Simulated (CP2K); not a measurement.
**BNH3Cl (SMILES NBCl): AM1**

What is the vertical singlet–triplet gap of BNH3Cl at AM1? 

The calculation is run with CP2K 2026.2.

4 further runs of the same task are left out: 1 that didn't finish, 3 set aside as unsound or not needed. Runs told in other sessions of the task aren't counted.

## (1) The molecule

BNH3Cl has 6 atoms, charge 0, and is taken as a singlet. As SMILES, `NBCl`. The shape is that of a PBE0-D4/def2-TZVP optimisation.

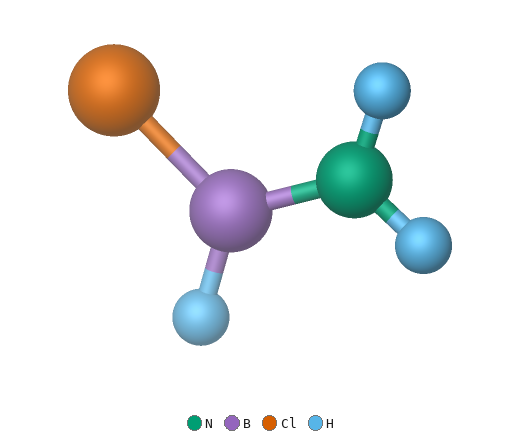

The structure, seen from a chosen angle (nitrogen teal, boron purple, chlorine orange, hydrogen blue).

## (2) The energy at AM1

File run.inp:

```
&GLOBAL
  PROJECT_NAME run
  RUN_TYPE ENERGY
  PRINT_LEVEL MEDIUM
&END GLOBAL
&FORCE_EVAL
  METHOD Quickstep
  &DFT
    CHARGE 0
    MULTIPLICITY 1
    &QS
      METHOD AM1
      EPS_DEFAULT 1.0E-10
      &SE
        &COULOMB
          CUTOFF [angstrom] 50
          RC_RANGE [angstrom] 0
        &END COULOMB
        &EXCHANGE
          CUTOFF [angstrom] 50
          RC_RANGE [angstrom] 0
        &END EXCHANGE
      &END SE
    &END QS
    &POISSON
      PERIODIC NONE
      POISSON_SOLVER ANALYTIC
    &END POISSON
    # self-consistent field
    &SCF
      SCF_GUESS ATOMIC
      EPS_SCF 1.0E-07
      MAX_SCF 40
      &OT ON
        MINIMIZER DIIS
        PRECONDITIONER FULL_SINGLE_INVERSE
      &END OT
      &OUTER_SCF
        EPS_SCF 1.0E-07
        MAX_SCF 5
      &END OUTER_SCF
    &END SCF
    &PRINT
      &MOMENTS
        PERIODIC F
        REFERENCE COM
        MAX_MOMENT 1
      &END MOMENTS
      &MO_CUBES
        NLUMO 5
        NHOMO -1
        WRITE_CUBE F
      &END MO_CUBES
      &HIRSHFELD OFF
      &END HIRSHFELD
    &END PRINT
  &END DFT
  # structure
  &SUBSYS
    # vacuum box
    &CELL
      ABC [angstrom] 17.8 18.4 18.9
      PERIODIC NONE
    &END CELL
    &COORD
      N      8.479300     9.188500     8.647300
      B      9.244500     9.037400     9.789000
      Cl     9.404800    10.385600    10.921300
      H      8.363100     8.447000     7.978700
      H      7.996300    10.040800     8.417100
      H      9.803700     8.014400    10.032400
    &END COORD
  &END SUBSYS
&END FORCE_EVAL
```

Started as:

```bash
$ OMP_NUM_THREADS=1 cp2k.psmp -i run.inp -o run.out
```

Log, shortened:

```text
CP2K| version string:                                       CP2K version 2026.2
[...]
 GLOBAL| Method name                                                        CP2K
[...]
 GLOBAL| Run type                                                         ENERGY
[...]
                             - Atoms:                                          6
[...]
                             - Spherical basis functions:                     15
[...]
 Number of electrons:                                                         18
[...]
     1 OT DIIS     0.80E-01    0.0     0.39967359       -22.5901222939 -2.26E+01
[...]
     6 OT DIIS     0.80E-01    0.0     0.00000008       -25.5127934733 -9.09E-13
  *** SCF run converged in     6 steps ***
  Core-core repulsion energy [eV]:                            757.89820143875363
  Core Hamiltonian energy [eV]:                             -1124.20570886760493
  Two-electron integral energy [eV]:                         -655.86181805159106
  Electronic energy [eV]:                                   -1452.13661789340063
  Total energy [eV]:                                         -694.23841645464699
  Atomic reference energy [eV]:                               691.33256629238713
  Heat of formation [kcal/mol]:                               -67.01050196835465
[...]
 SE_DIPOLE| Moment [Debye]          1.01332140       1.14122083       2.37979507
 SE_DIPOLE| Derivative [a.u.]       0.00000000       0.00000000       0.00000000
 *** WARNING in qs_scf_post_se.F:140 :: Printing of MO cube files not ***
 *** implemented for Semi-Empirical method.                           ***
 ENERGY| Total FORCE_EVAL ( QS ) energy [hartree]            -25.512793473286642
[...]
```

Run time: 0.44 s. Hardware: 1 thread of Arm Neoverse V2, shared host.

## (3) The triplet at the same level

File job.inp:

```
&GLOBAL
  PROJECT job
  RUN_TYPE ENERGY
  PRINT_LEVEL MEDIUM
&END GLOBAL
&FORCE_EVAL
  METHOD QS
  &DFT
    CHARGE 0
    MULTIPLICITY 3
    LSD T
    # Quickstep
    &QS
      METHOD AM1
      EPS_DEFAULT 1.0E-10
      &SE
        &COULOMB
          CUTOFF [angstrom] 50
          RC_RANGE [angstrom] 0
        &END COULOMB
        &EXCHANGE
          CUTOFF [angstrom] 50
          RC_RANGE [angstrom] 0
        &END EXCHANGE
      &END SE
    &END QS
    &POISSON
      PERIODIC NONE
      POISSON_SOLVER ANALYTIC
    &END POISSON
    &SCF
      SCF_GUESS ATOMIC
      EPS_SCF 1.0E-07
      MAX_SCF 40
      &OT ON
        MINIMIZER DIIS
        PRECONDITIONER FULL_SINGLE_INVERSE
      &END OT
      &OUTER_SCF
        EPS_SCF 1.0E-07
        MAX_SCF 5
      &END OUTER_SCF
    &END SCF
    # extra output
    &PRINT
      &MOMENTS
        PERIODIC F
        REFERENCE COM
        MAX_MOMENT 1
      &END MOMENTS
      &MO_CUBES
        NLUMO 5
        NHOMO -1
        WRITE_CUBE F
      &END MO_CUBES
      &HIRSHFELD OFF
      &END HIRSHFELD
    &END PRINT
  &END DFT
  # atoms, cell and kinds
  &SUBSYS
    &CELL
      ABC [angstrom] 17.8 18.4 18.9
      PERIODIC NONE
    &END CELL
    &COORD
      N      8.479300     9.188500     8.647300
      B      9.244500     9.037400     9.789000
      Cl     9.404800    10.385600    10.921300
      H      8.363100     8.447000     7.978700
      H      7.996300    10.040800     8.417100
      H      9.803700     8.014400    10.032400
    &END COORD
  &END SUBSYS
&END FORCE_EVAL
```

Started as:

```bash
$ OMP_NUM_THREADS=1 cp2k.psmp -i job.inp > job.out 2>&1
```

Log, shortened:

```text
CP2K| version string:                                       CP2K version 2026.2
[...]
 GLOBAL| Method name                                                        CP2K
[...]
 GLOBAL| Run type                                                         ENERGY
[...]
                             - Atoms:                                          6
[...]
                             - Spherical basis functions:                     15
[...]
 Number of electrons:                                                         10
[...]
     1 OT DIIS     0.80E-01    0.0     0.20417257       -22.5128649051 -2.25E+01
[...]
    15 OT DIIS     0.80E-01    0.0     0.00000009       -25.3389566883 -8.68E-12
  *** SCF run converged in    15 steps ***
  Core-core repulsion energy [eV]:                            757.89820143875363
  Core Hamiltonian energy [eV]:                             -1097.82598622077580
  Two-electron integral energy [eV]:                         -699.16058437633876
  Electronic energy [eV]:                                   -1447.40627840894513
  Total energy [eV]:                                         -689.50807697019161
  Atomic reference energy [eV]:                               691.33256629238713
  Heat of formation [kcal/mol]:                                42.07372661677265
[...]
 SE_DIPOLE| Moment [Debye]          0.74664210      -1.13852626       0.47261041
 SE_DIPOLE| Derivative [a.u.]       0.00000000       0.00000000       0.00000000
 *** WARNING in qs_scf_post_se.F:140 :: Printing of MO cube files not ***
 *** implemented for Semi-Empirical method.                           ***
 ENERGY| Total FORCE_EVAL ( QS ) energy [hartree]            -25.338956688307562
[...]
```

Run time: 1.1 s. Hardware: 1 thread of Arm Neoverse V2, shared host.

## (4) Summary of results

Level: AM1.

| quantity | value |
| --- | --- |
| singlet: total energy | -25.51279 Eh |
| singlet: dipole moment | 2.83 D |
| singlet: heat of formation | -67.0 kcal/mol |
| triplet: total energy | -25.33896 Eh |
| triplet: dipole moment | 1.44 D |
| triplet: heat of formation | 42.1 kcal/mol |
| vertical energy of the triplet above the singlet | 4.730 eV |

At this shape the triplet lies 4.73 eV (456 kJ/mol) above the singlet.
